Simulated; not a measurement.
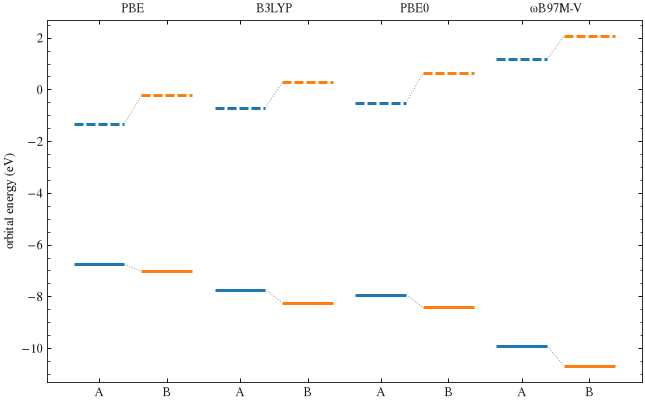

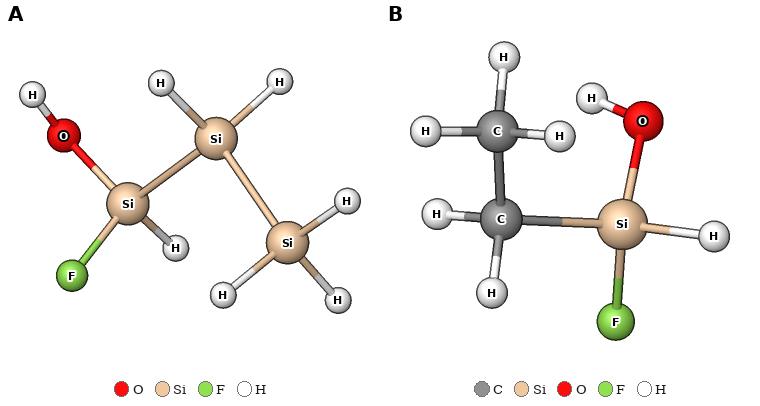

One change: A, Si₃H₇OF (SMILES O[Si@H](F)[SiH2][SiH3]), becomes B, C₂H₇FOSi (SMILES CC[Si@H](O)F). Si₂H₅ on Si is replaced by C₂H₅. HOMO (solid) and LUMO (dashed) computed in def2-TZVPP at PBE0-D4/def2-TZVP geometries, both minima by their frequencies, gas phase. Empty levels above zero depend strongly on the basis.

What does the change do to HOMO and LUMO?

Answer. PBE: the HOMO falls by 0.27 eV, the LUMO rises by 1.10 eV, and the separation goes from 5.43 to 6.80 eV. B3LYP: the HOMO falls by 0.50 eV, the LUMO rises by 0.98 eV, and the separation goes from 7.03 to 8.51 eV. PBE0: the HOMO falls by 0.50 eV, the LUMO rises by 1.15 eV, and the separation goes from 7.42 to 9.06 eV. ωB97M-V: the HOMO falls by 0.76 eV, the LUMO rises by 0.90 eV, and the separation goes from 11.09 to 12.75 eV.

Do the functionals agree on the effect?

Answer. They agree on the direction for both levels; the HOMO shift lies between −0.76 and −0.27 eV and the LUMO shift between 0.90 and 1.15 eV, while the separations themselves differ by up to 5.9 eV between functionals.

Caveats: one conformer of each flexible molecule.
